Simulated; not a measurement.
# Single-point calculation, with input and output: SiO

- system: SiO (slab, 8 atoms in the cell)
- method: DFT, PBE, dispersion d3bj, plane waves, PAW, no spin polarisation

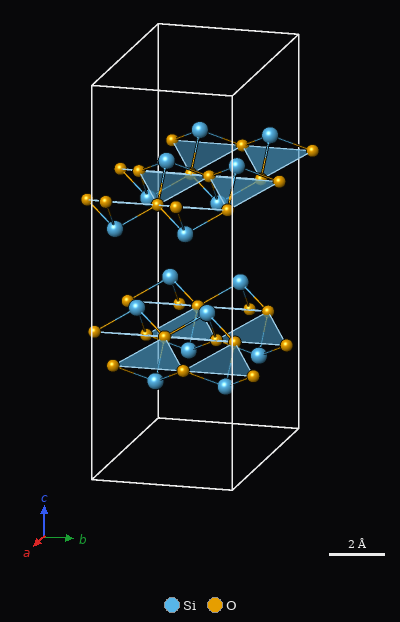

Figure 1. The structure (polyhedral view of the 2 × 2 repeat of the cell, with the vacuum cut short, seen slightly off an axis; polyhedra are completed across the faces of the cell).

Input
```yaml
crystal:
  lattice:
    - [4.4361084022, 0.0, 0.0]
    - [0.0, 2.6750283363, 0.0]
    - [0.0, 0.0, 41.028203707]
  atoms:
    - { symbol: Si, position: [0.1680210562, 0.25, 0.454045416] }
    - { symbol: Si, position: [0.6681385337, 0.75, 0.4027409844] }
    - { symbol: O, position: [0.3921570082, 0.75, 0.4357218958] }
    - { symbol: O, position: [0.8916420291, 0.25, 0.4210653259] }
    - { symbol: Si, position: [0.3319789438, 0.75, 0.5972601407] }
    - { symbol: Si, position: [0.8304290046, 0.25, 0.545954083] }
    - { symbol: O, position: [0.1078065918, 0.25, 0.5789333859] }
    - { symbol: O, position: [0.6070081541, 0.75, 0.5642787684] }
  periodic: [true, true, false]
  symmetry: { detect: false }
basis:
  ecutwfc: 420
kpoints:
  mp_grid: { grid: [6, 10, 1] }
hamiltonian:
  xc: pbe
  dispersion: d3bj
scf:
  occupations: { method: gaussian, width: 0.02 }
output:
  forces: true
  eigenvalues: true
  stress: true
```

Hardware: 1 thread of Intel Xeon @ 2.50GHz (Skylake/Cascade Lake), 189 GiB of memory available, shared host.

Run as:
```bash
dft run input.yaml --threads 1 --pin off --max-ram 2560MiB --backend cpu --events-out ev --progress --plain --runs-dir out
```

What the program printed
```
Engine: dft, x86_64-unknown-linux-gnu
Pseudopotentials: kind: paw
Pseudopotential: Si, paw, valence charge 4, recommended cutoff 420 eV (normal), Si.paw
Pseudopotential: O, paw, valence charge 6, recommended cutoff 420 eV (normal), O.paw
Functional definition: PBE
  parameter kappa = 0.804
  parameter beta = 0.06672455060314922
  exchange = pbe_x(kappa = kappa, mu = beta*pi^2/3)
  correlation = pbe_c(beta = beta)
Crystal: 8 atoms, lattice volume = 486.870 Å³
Basis set: ecut = 420 eV, 9647 PW (Γ), exchange–correlation on 60×36×576 points (8 copies of the dense FFT grid, shifted against one another)
Bands: 28, of which v1, the nominal top of the filled ones, is band 20 counted from 1 (19 counted from 0)
Symmetry: 1 space group operations
k-points: 32 of 60 (time reversal used)
Non-local potential: Si, projectors of the file, l = 0: 2, l = 1: 2, l = 2: 2
Non-local potential: O, projectors of the file, l = 0: 2, l = 1: 2, l = 2: 1
PAW form: soft (Blöchl's): semilocal exchange-correlation on the pseudo side does not see the compensation charge
PAW one-centre angular grid: Si, 110 points (default); XC on 64 Gauss nodes
PAW one-centre angular grid: O, 110 points (default); XC on 64 Gauss nodes
Initial density: superposition of atomic densities (neutral atoms: chi_scale 0, normalization atom), corrected by the library's trained network
Initial wavefunctions: pseudopotential atomic-orbital guess
Functional: x = pbe(κ = 0.804, μ = 0.2195149727645171), c = pbe(β = 0.06672455060314922)
SCF iter   1: F=—  HF=-4814.637884 eV  |F-HF|=—  |Δ(HF+E_count)|=         —  Δρ=2.97e-3  dr2=4.23e-2  ethr=1.77e-3  ⟨swp⟩=14.2  Hψ=7560  notcnv=0  defer=3
preconditioner: auto → Resta (q_TF=auto, 1.799 Å⁻¹)  ε∞=1.9  [insulator: Δε(μ)=0.758 eV  Ē_g=9.920 eV  σ=0.020 eV  W_gap=1.00  n_scr=52 (ndim 8)  ℏωp=9.5 eV  f_vac=0.704  D(μ)=0.00/eV (n_scr^D=0)  ε∞_Penn≈1.9  vacuum switching on, ρ_ref=7.1e-3 e/Å³]
SCF iter   2: F=—  HF=-4814.640997 eV  |F-HF|=—  |Δ(HF+E_count)|=   3.11e-3  Δρ=1.33e-3  dr2=9.25e-3  ethr=1.06e-4  ⟨swp⟩=3.8  Hψ=2228  notcnv=0  defer=116
SCF iter   3: F=—  HF=-4814.644999 eV  |F-HF|=—  |Δ(HF+E_count)|=   4.00e-3  Δρ=7.13e-4  dr2=6.35e-3  ethr=2.31e-5  ⟨swp⟩=3.5  Hψ=1791  notcnv=0  defer=116
SCF iter   4: F=—  HF=-4814.644645 eV  |F-HF|=—  |Δ(HF+E_count)|=   3.54e-4  Δρ=1.71e-4  dr2=2.20e-4  ethr=1.59e-5  ⟨swp⟩=3.2  Hψ=1539  notcnv=0  defer=116
SCF iter   5: F=—  HF=-4814.644818 eV  |F-HF|=—  |Δ(HF+E_count)|=   1.73e-4  Δρ=1.42e-4  dr2=1.08e-4  ethr=5.50e-7  ⟨swp⟩=3.2  Hψ=1828  notcnv=0  defer=116
SCF iter   6: F=—  HF=-4814.644816 eV  |F-HF|=—  |Δ(HF+E_count)|=   2.45e-6  Δρ=2.40e-5  dr2=2.75e-6  ethr=2.69e-7  ⟨swp⟩=2.7  Hψ=1539  notcnv=0  defer=116
SCF iter   7: F=—  HF=-4814.645130 eV  |F-HF|=—  |Δ(HF+E_count)|=   3.14e-4  Δρ=9.60e-6  dr2=6.30e-7  ethr=6.89e-9  ⟨swp⟩=3.3  Hψ=1913  notcnv=0  defer=116
SCF iter   8: F=—  HF=-4814.645130 eV  |F-HF|=—  |Δ(HF+E_count)|=   2.23e-7  Δρ=4.60e-6  dr2=2.15e-7  ethr=1.57e-9  ⟨swp⟩=3.2  Hψ=1692  notcnv=0  defer=116
SCF iter   9: F=-4814.645130 eV  HF=-4814.645130 eV  |F-HF|=8.70e-9  |Δ(HF+E_count)|=   9.19e-9  Δρ=1.63e-6  dr2=1.43e-8  ethr=2.50e-10  ⟨swp⟩=18.6  Hψ=6281  notcnv=0
SCF 1 converged in 9 iterations: F = -4814.645130 eV  dr2 = 1.43e-8
  greatest PAW one-centre occupation: 0.866 electrons in one spin orbital (limit 2), on the O atom at site 7 (counted from 0), in its partial waves of l = 0
SCF converged after 9 iterations
Free energy (F): -4814.645130 eV
Harris-Foulkes:  -4814.645130 eV  (|F-HF|=8.70e-9)
Internal energy: -4814.645130 eV  (E = F + TS)
E sigma→0 (E₀):  -4814.645130 eV
Fermi energy:    -4.694521 eV
--- Per-component energies (eV) ---
  E_band       = -564.077484
  E_kinetic    = 869.554181
  E_local      = -85025.228525  (includes V_loc(G=0)·N_el)
  E_nonlocal   = 293.648552
  E_hartree    = 42006.550337
  E_xc         = -515.883498
  E_vxc        = -563.266289  (∫ρ·V_xc dr)
  E_paw        = -2682.004466  (= ΣΔE_a)
  E_vpaw       = -151.899288  (= ΣTr[D̂ρ^β])
  E_aug_tail   = 0.010067  (compensation charges beyond the density's cutoff)
  E_ewald      = 40239.791504
  E_disp       = -1.083281  (pairwise vdW)
  E_smearing   = -0.000000  (= −TS)
  E_closure    = -0.000000  (closes the sum)
  Σ components = -4814.645130   (vs F -4814.645130, Δ=0.00e0)
--- Forces (eV/Å), atoms counted from 1 ---
  atom   1  Si     0.06479669     0.00000001    -0.00092143
  atom   2  Si     0.00252566    -0.00000009     0.00156241
  atom   3  O     -0.00215985     0.00000043     0.00321066
  atom   4  O     -0.00172950     0.00000077    -0.00460126
  atom   5  Si    -0.06557976     0.00000004    -0.00171583
  atom   6  Si    -0.00163289    -0.00000003     0.00091693
  atom   7  O      0.00173760    -0.00000046     0.00472971
  atom   8  O      0.00203919    -0.00000003    -0.00319003
  max |Σ_I F_I| component: 8.85e-6 eV/Å
--- 2D stress c σ (N/m, compression-positive) ---
        0.199405       0.000001       0.000000
        0.000001      -0.192531       0.000000
        0.000000       0.000000       0.000000
  P = ½ c Tr σ = 0.0034 N/m
--- Band table (eV; the first three rows and the last of 32) ---
  k-point 0: bands = ["-27.5893", "-27.5885", "-25.7943", "-25.7932", "-16.8372", "-16.8176", "-12.8756", "-12.8537", "-12.1973", "-12.1283", "-10.8443", "-10.8439", "-10.1612", "-9.9098", "-9.6694", "-9.6684", "-8.7692", "-8.5838", "-6.9136", "-6.2621", "-2.8588", "-2.7609", "-1.8049 (-1.8049°)", "-1.2338 (-1.2339°)", "-0.3880 (-0.3882°)", "-0.1815", "-0.1507", "0.0415"]
  k-point 1: bands = ["-27.4852", "-27.4845", "-25.7489", "-25.7479", "-16.7082", "-16.6891", "-12.8361", "-12.8171", "-12.0839", "-12.0193", "-11.3240", "-11.3221", "-10.6311", "-10.5420", "-9.5973", "-9.4891", "-8.7265", "-8.4787", "-6.8197", "-6.1811", "-2.5245", "-2.4219", "-1.6873 (-1.6872°)", "-1.1547 (-1.1547°)", "-0.1785 (-0.1800°)", "-0.0770 (-0.0810°)", "0.0873", "0.4146"]
  k-point 2: bands = ["-27.1880", "-27.1873", "-25.6395", "-25.6384", "-16.3418", "-16.3244", "-12.7691", "-12.7581", "-12.4707", "-12.4668", "-11.7895", "-11.7573", "-11.6431", "-11.5903", "-9.3958", "-9.3501", "-8.5184", "-8.1386", "-6.5610", "-5.9623", "-1.8231", "-1.6528", "-1.6487", "-1.3984", "0.0876 (0.0873°)", "0.2032 (0.2024°)", "0.7821", "1.1686"]
  k-point 31: bands = ["-25.8122", "-25.7964", "-25.7811", "-25.7637", "-15.7751", "-15.7731", "-15.7635", "-15.7603", "-12.5696", "-12.5637", "-12.5589", "-12.5509", "-9.7471", "-9.7378", "-9.7268", "-9.7092", "-5.9898", "-5.8124", "-5.7486", "-5.6469", "-3.6363", "-3.5726", "-3.3492", "-3.2852", "-0.6671", "-0.3945", "-0.3368", "-0.0836"]
  ° read free of the cell's end (the report's vacuum.weakly_bound_levels)
```

Summary

| quantity | value |
| --- | --- |
| outcome | converged |
| electrons treated | 40 |
| free energy | −4814.6451 eV |
| Fermi energy | −4.695 eV |
| gap on the k-point mesh | 0.75 eV |
| largest force (length of the vector) | 0.066 eV/Å |
| wall time | 82 s |
| peak memory | 0.72 GiB |

Settings chosen away from the usual ones: crystal.symmetry set to {"detect": false}.
